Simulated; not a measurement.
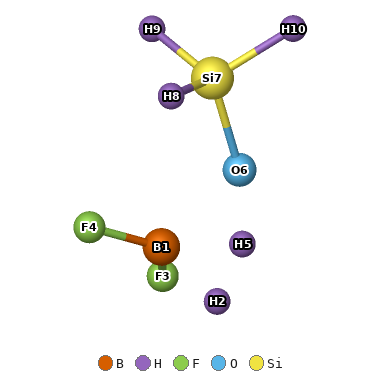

The system is the reacting system BF₂H₅OSi (fragments BF₂H + H₄OSi where the first distance is long, BF₂H₃OSi + H₂ where the second is long); the picture shows the reference structure. 
- Coordinates scanned: (1) distance B1–O6 (bond that forms); (2) distance H5–O6 (bond that breaks).
- Relaxed at each point: all other coordinates.
- The grid has 12 × 12 points.
- Points are written as (first, second).
- Energies are in kJ/mol, from a guessed transition structure relaxed with its forming and breaking bonds held.
- Energies and slopes of some neighbouring points disagree (a jump in structure or state, or too coarse a mesh). The reference is spin-restricted, so regions where a bond is pulled apart into radicals lie too high.
- All numbers below come from an electronic-structure code, RKS SPW92 (LDA)/def2-SVP.

Its coordinates:

```
atom    x (Å)    y (Å)    z (Å)
   B   0.0934  -1.4406   0.2097
   H   1.3024  -1.5103  -0.7004
   F  -0.7174  -2.4431  -0.0314
   F   0.4546  -1.1137   1.4368
   H   0.7704  -0.7128  -0.9308
   O  -0.2929  -0.0242  -0.7346
  Si  -0.3788   1.4793   0.0307
   H   0.9035   1.7844   0.7604
   H  -1.5270   1.4762   1.0003
   H  -0.6083   2.5049  -1.0411
```

Range: distance B1–O6 (bond that forms) from 1.350 to 3.150 Å; distance H5–O6 (bond that breaks) from 0.873 to 2.673 Å.

What landscape does the calculation give?

The lowest grid point is at (1.350 Å, 2.274 Å), −158 kJ/mol from a guessed transition structure relaxed with its forming and breaking bonds held. It lies at the edge of the scanned range, so the true minimum may lie outside. Some other grid points that lie below all their computed neighbours, which need not make them true minima: (1.564 Å, 0.963 Å) (57 kJ/mol higher); (2.194 Å, 2.471 Å) (281 kJ/mol higher). The highest grid point, (3.150 Å, 2.082 Å), lies 486 kJ/mol above the lowest.

| second ↓, first → | 1.350 | 1.440 | 1.564 | 1.705 | 1.858 | 2.022 | 2.194 | 2.373 | 2.559 | 2.751 | 2.948 | 3.150 |
| --- | --- | --- | --- | --- | --- | --- | --- | --- | --- | --- | --- | --- |
| 2.673 | −156 | −139 | −94 | −21 | 60 | 140 | 123 | 138 | 141 | 152 | 160 | 167 |
| 2.471 | −157 | −141 | −95 | −23 | 57 | 134 | 123 | 139 | 151 | 154 | 162 | 169 |
| 2.274 | −158 | −142 | −95 | −24 | 54 | 128 | 193 | 143 | 154 | 163 | 171 | 177 |
| 2.082 | −157 | −141 | −92 | −23 | 51 | 120 | 181 | 231 | 269 | 295 | 314 | 328 |
| 1.896 | −152 | −137 | −86 | −21 | 47 | 111 | 166 | 209 | 240 | 262 | 278 | 291 |
| 1.717 | −141 | −126 | −74 | −17 | 43 | 98 | 144 | 179 | 203 | 220 | 233 | 245 |
| 1.545 | −119 | −106 | −58 | −13 | 36 | 79 | 114 | 138 | 155 | 168 | 178 | 187 |
| 1.381 | −83 | −58 | −42 | −13 | 20 | 49 | 71 | 86 | 97 | 105 | 113 | 119 |
| 1.228 | −12 | −33 | −37 | −26 | −10 | 4 | 15 | 24 | 31 | 37 | 43 | 48 |
| 1.087 | −34 | −65 | −80 | −79 | −70 | −60 | −51 | −42 | −33 | −26 | −20 | −14 |
| 0.963 | −54 | −87 | −101 | −100 | −92 | −82 | −73 | −64 | −56 | −49 | −43 | −38 |
| 0.873 | −22 | −55 | −70 | −68 | −60 | −51 | −42 | −33 | −25 | −18 | −12 | −7 |

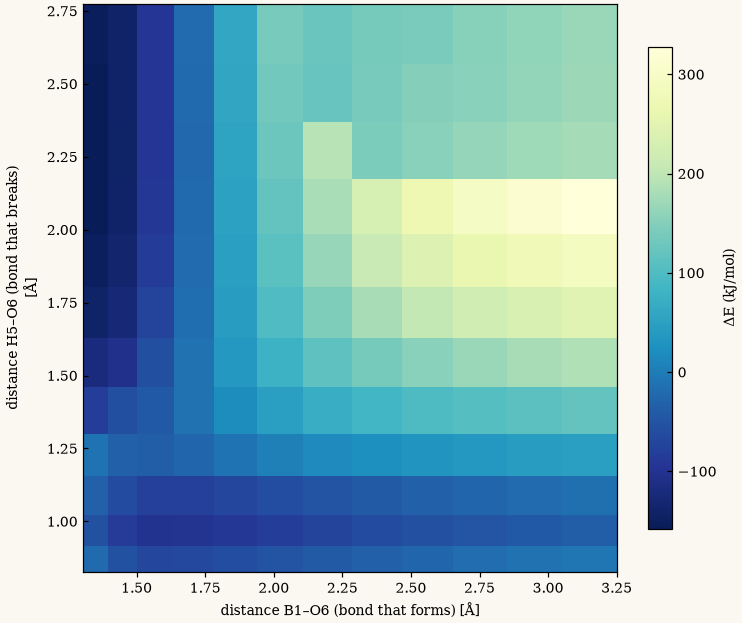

The picture shows one coloured cell a grid point.

Each point was launched as `dft run input.yaml --threads 1 --pin off --max-ram 2560MiB --backend cpu --events-out ev --progress --plain --runs-dir out`. Time for the 144 points that were run: 48 min on 1 thread of Arm Neoverse V1, on a shared host.
